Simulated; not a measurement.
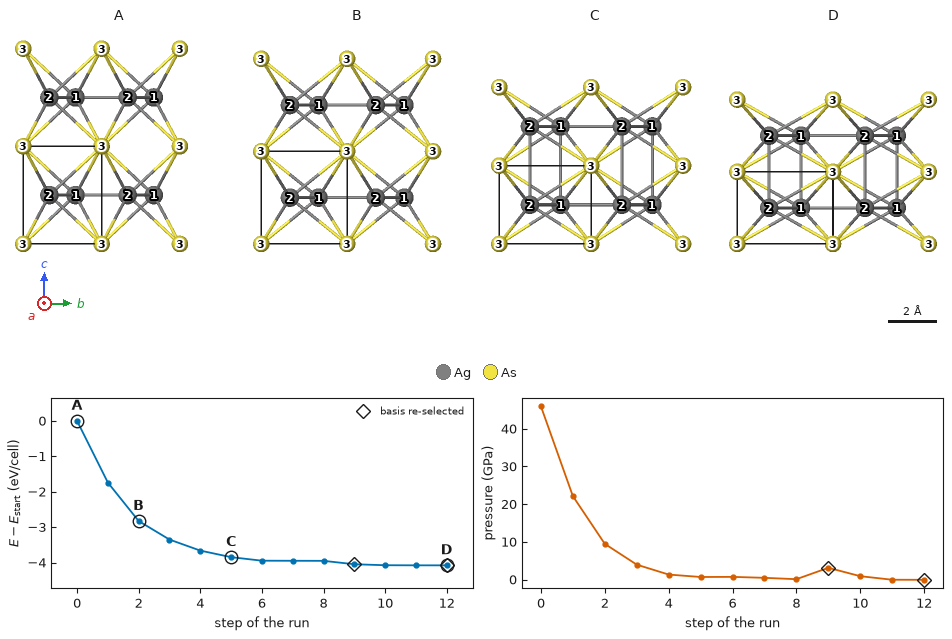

Frames of a relaxation of solid Ag2As (a generated structure, set up in P6/mmm) (coarse preliminary run), marked on the history of the run. The picture is a ball-and-stick view of the cell of the calculation, repeated 1 × 2 × 2 with one cell outlined, seen along the a axis.

All numbers below come from DFT PBE, scalar-relativistic, plane waves, PAW. (plane-wave cutoff 420 eV; k-point mesh 6 × 6 × 4; occupations gaussian; smearing width 0.1 eV; no spin polarisation; cell and atoms relaxed; force threshold 0.04 eV/Å; at most 70 steps)

Question: What happens along the run?

Answer: Over 10 accepted moves (12 points after the start) the energy falls by 4.078 eV per cell of the calculation. All forces vanish by symmetry, so only the cell relaxes. The pressure goes from 45.92 to −0.06 GPa. The SCF was repeated twice at an unchanged geometry on a basis and grid sized afresh for the cell, which shifted the energy by 96.3 meV per cell of the calculation at most. The atoms keep their places relative to the cell (all moves are under 0.005 Å). The volume changes by +10.4 %, with a = b 3.825 → 4.675 Å (+22.2 %), c 4.131 → 3.053 Å (−26.1 %). Near-neighbour distances that change, for instance: Ag1–Ag1 4.131 → 3.053 Å, As3–As3 4.131 → 3.053 Å, Ag1–Ag2 2.209 → 2.699 Å, Ag1–As3 3.024 → 3.101 Å. The space group stays P6/mmm (No. 191). Cost: 30 s on 1 thread of Arm Neoverse V1, with other jobs on the host, peak memory 0.34 GiB. Energy changes below include the shifts from bases selected anew. From step 0 to 2: volume +14.0 %, energy −2.827 eV per cell of the calculation. From step 2 to 5: volume −3.1 %, energy −1.020 eV per cell of the calculation. From step 5 to 12: volume −0.1 %, energy −0.231 eV per cell of the calculation.

```tsv
step	E − E(0), meV/atom	pressure, GPa	volume, Å³/atom	note
0	0.00	45.92	17.453	
1	-580.48	22.13	19.076	
2	-942.43	9.47	19.892	
3	-1116.74	3.96	20.044	
4	-1220.59	1.33	19.794	
5	-1282.31	0.69	19.285	
6	-1315.62	0.72	18.678	
7	-1316.39	0.47	18.551	
8	-1316.96	0.10	18.665	
9	-1349.07	3.12	18.665	same geometry, new basis
10	-1358.22	0.90	19.067	
11	-1359.23	-0.04	19.262	
12	-1359.41	-0.06	19.262	same geometry, new basis
```

Limits of the set-up: the k-point mesh may be coarse for a cell with partly filled bands.
